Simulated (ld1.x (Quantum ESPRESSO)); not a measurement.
# How the radius of the model core shapes an RRKJ potential for Sr, part 2 of 2

One potential is built and tested. Then the radius of the model core is changed, to learn what it costs or gains.

ld1.x (Quantum ESPRESSO) 7.5; first potential PBE, scalar-relativistic. Earlier steps stand in the parts before.

## Step 5: Cutoff and ghost test in a Bessel basis

A separate test, outside the generator: the pseudo-atom's Hamiltonian at the reference potential is diagonalised in spherical Bessel functions j_l(qr) that vanish at 20 bohr, with q² up to the cutoff.

All-electron valence levels (Ry): 4s -3.1134, 5s -0.3433, 4p -1.7842, 5p -0.1656, 4d -0.1871. The lowest levels of each channel (Ry) by cutoff; the last column sums, over occupied levels, occupation times the distance from the level at 400 Ry. A positive value at high cutoff is not a bound level.

| cutoff (Ry) | s #1 | s #2 | p #1 | p #2 | p #3 | d #1 | f #1 | Σ f·Δε (mRy) |
| --- | --- | --- | --- | --- | --- | --- | --- | --- |
| 8 | -2.1230 | -0.2301 | -1.6679 | -0.1616 | 0.0036 | -0.1591 | 0.0522 | 2865.4 |
| 18 | -2.9320 | -0.3137 | -8.4372 | -1.6570 | -0.1441 | -0.1871 | 0.0522 | 1166.1 |
| 35 | -3.0875 | -0.3337 | -36.2136 | -1.7803 | -0.1620 | -0.1871 | 0.0522 | 80.5 |
| 55 | -3.0943 | -0.3345 | -38.6533 | -1.7840 | -0.1626 | -0.1871 | 0.0522 | 43.0 |
| 80 | -3.1090 | -0.3362 | -38.8210 | -1.7842 | -0.1626 | -0.1871 | 0.0522 | 10.0 |
| 90 | -3.1120 | -0.3365 | -38.8222 | -1.7842 | -0.1626 | -0.1871 | 0.0522 | 3.3 |
| 110 | -3.1133 | -0.3367 | -38.8411 | -1.7842 | -0.1626 | -0.1871 | 0.0522 | 0.4 |
| 140 | -3.1134 | -0.3367 | -38.8449 | -1.7842 | -0.1626 | -0.1871 | 0.0522 | 0.2 |
| 400 | -3.1134 | -0.3367 | -38.8520 | -1.7842 | -0.1626 | -0.1871 | 0.0522 | 0.0 |

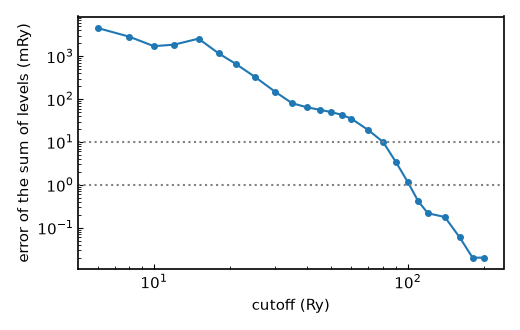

Occupation-weighted error of the valence levels against the cutoff; the dotted lines mark 10 and 1 mRy.

The sum stays within 10 mRy from 80 Ry and within 1 mRy from 110 Ry. The sum leaves out empty levels, which can need more. Ghost test: ghost state, bound below the all-electron valence or empty levels of the same l: p at -528.6 eV.

## Step 6: Changed: radius of the model core (bohr) = 1.38

Contents of Sr.in:

```
 &input
   title='Sr', zed=38., rel=1, dft='PBE', iswitch=3,
   config='[Kr] 4d0 5s1.75 5p0',
   nld=3, rlderiv=3.35, eminld=-5.0, emaxld=5.0, deld=0.02
 /
 &inputp
   pseudotype=2, tm=.false., rho0=0.01, lloc=-1, rcloc=2.15,
   nlcc=.true., rcore=1.38,
   file_pseudopw='Sr.UPF', file_wfcaegen='ae.wfc', file_wfcncgen='nc.wfc', file_beta='beta', file_chi='chi'
 /
3
4S  1  0   2.00   0.00  1.30  1.30  0.0
4P  2  1   6.00   0.00  1.75  1.75  0.0
4D  3  2   0.00   0.00  3.10  3.10  0.0
 &test
   configts(1)='4s2 4p6 4d0 5s1.75 5p0'
 /
```

On the command line:

```
$ ld1.x < Sr.in > Sr.out
```

The output, Sr.out (without the banner and most projector matrices):

```text
     Program LD1 v.7.5
     [... all-electron run as in step 2 ...]


     --------------------- Generating NC pseudopotential ---------------------

      Generating local potential from pseudized AE potential:
      Matching radius rcloc =   2.1500

      Local pseudo, rcloc= 2.143 Estimated cut-off energy=     5.36 Ry

      Computing core charge for nlcc:

       r > 1.38 : true rho core
       r < 1.38 : rho core = a sin(br)/r    a=   0.78  b=   2.05

      Integrated core pseudo-charge :   2.29

      Wfc   4S  rcut= 1.300  Estimated cut-off energy=       27.30 Ry
      Using 4 Bessel functions for this wfc, rho(0) = 0.010
      This function has    0 nodes for 0 < r <    1.300

      Wfc   4P  rcut= 1.755  Estimated cut-off energy=       57.87 Ry
      This function has    0 nodes for 0 < r <    1.755

      Wfc   4D  rcut= 3.119  Estimated cut-off energy=       23.84 Ry
      This function has    0 nodes for 0 < r <    3.119

     ------------------- End of pseudopotential generation -------------------

     [... all-electron run as in step 2 ...]


     Computing logarithmic derivative in   3.34071
     Message from routine compute phi:
     negative determinant

      ld=  -0.170520 f2ae -0.086776 faenor  0.578208
     Computing logarithmic derivative in   3.34071
     Computing the partial wave expansion
     R is outside the sphere for l=    0 j= 0.00
     R is outside the sphere for l=    1 j= 0.00
     R is outside the sphere for l=    2 j= 0.00

     ---------------------- Testing the pseudopotential ----------------------

     Sr
     scalar relativistic calculation

     atomic number is 38.00   valence charge is 10.00
     dft =PBE   lsd =0 sic =0 latt =0  beta=0.20 tr2=1.0E-14
     mesh =1221 r(mesh) = 100.72700 xmin = -7.00 dx = 0.01250

     n l     nl             e AE (Ry)        e PS (Ry)    De AE-PS (Ry)
     1 0     4S   1( 2.00)       -3.11335       -3.11334       -0.00000
     2 1     4P   1( 6.00)       -1.78416       -1.78416        0.00000
     3 2     4D   1( 0.00)       -0.18711       -0.18711       -0.00000
     2 0     5S   1( 1.75)       -0.34332       -0.33669       -0.00663  !
     3 1     5P   1( 0.00)       -0.16565       -0.16264       -0.00300

     eps = 5.1E-16  iter =  3

     Etot =   -6358.915014 Ry,   -3179.457507 Ha,  -86517.446273 eV
     Etotps =   -62.217546 Ry,     -31.108773 Ha,    -846.512831 eV

     Ekin =      18.056402 Ry,       9.028201 Ha,     245.669871 eV
     Encl =    -116.374884 Ry,     -58.187442 Ha,   -1583.360960 eV
     Ehrt =      46.008423 Ry,      23.004211 Ha,     625.976479 eV
     Ecxc =      -9.824432 Ry,      -4.912216 Ha,    -133.668206 eV
     (Ecc =      -0.827994 Ry,      -0.413997 Ha,     -11.265434 eV)
     Epseu=      -0.083055 Ry,      -0.041527 Ha,      -1.130014 eV

     ---------------------- End of pseudopotential test ----------------------
```

Run time: 1.4 s. Hardware: 1 thread, shared host. This counts the later configuration tests of the new file too.

The test run was repeated on this file; only its results are given.

Energies count from the reference configuration 4s2 4p6 4d0 5s1.75 5p0; the error is all-electron less pseudo.

```csv
valence configuration,charge,ΔE all-electron (eV),error AE − PS (meV)
4s2 4p6 4d0 5s2 5p0,0,-1.024,-28
4s2 4p6 4d0 5s1 5p0,+1,4.861,+6.2
4s2 4p6 4d0 5s0 5p0,+2,15.868,-201
4s2 4p6 4d0 5s1 5p1,0,1.276,-5.7
4s2 4p6 4d1 5s0 5p0,+1,6.625,-17
4s2 4p6 4d0 5s1.5 5p0,+0.5,1.315,+16
4s2 4p6 4d1 5s1 5p0,0,1.301,+51
```

Compared with the first run, the loose cutoff stays at 80 Ry, the largest test error stays at -201 meV and a bound ghost remains (p). The cutoff and ghost tests hold the potential at its reference, so a core or compensation setting can't move them.

## Step 7: All runs side by side

The summary covers parts 1 to 2.

Cutoffs, loose and tight: the cutoffs (Ry, on a coarse ladder) from which the occupation-weighted sum of valence levels, in a spherical-Bessel basis at the reference potential, stays within 10 and 1 mRy of its value at 400 Ry; empty and scattering waves don't count. The number of plane waves in a given cell goes as the cutoff to the power 3/2; it is given for the loose cutoff, relative to the first potential. Test errors are all-electron less pseudo. The phase difference is the largest within 1 Ry of zero, over the channels with partial waves.

```csv
radius of the model core (bohr),outcome,"cutoff, loose","cutoff, tight","plane waves, relative",bound ghosts,largest test error (meV),phase difference near zero (rad)
1.24 (first),generated,80 Ry,110 Ry,1.00,p,-201,0.175
1.38,generated,80 Ry,110 Ry,1.00,p,-201,0.175
```

What this shows: The loose cutoff is 80 Ry at 1.24 and 80 Ry at 1.38. The largest test error is 201 meV at 1.24 and 201 meV at 1.38. The cutoffs concern the waves at a fixed potential, which this setting can't move; it bears on the density and its cutoff, which were not tested. Every potential shown has a bound ghost; this setting does not remove it.

The first potential by itself. It has a bound ghost (p), a state that the atom doesn't have, and that rules the file out. Already in the reference configuration the 5s level is off by 90 meV; it has no partial wave or projector of its own. The worst unpolarised test, 4s2 4p6 4d0 5s0 5p0, is off by 201 meV on 15.9 eV; by total energies transferability rates as poor.
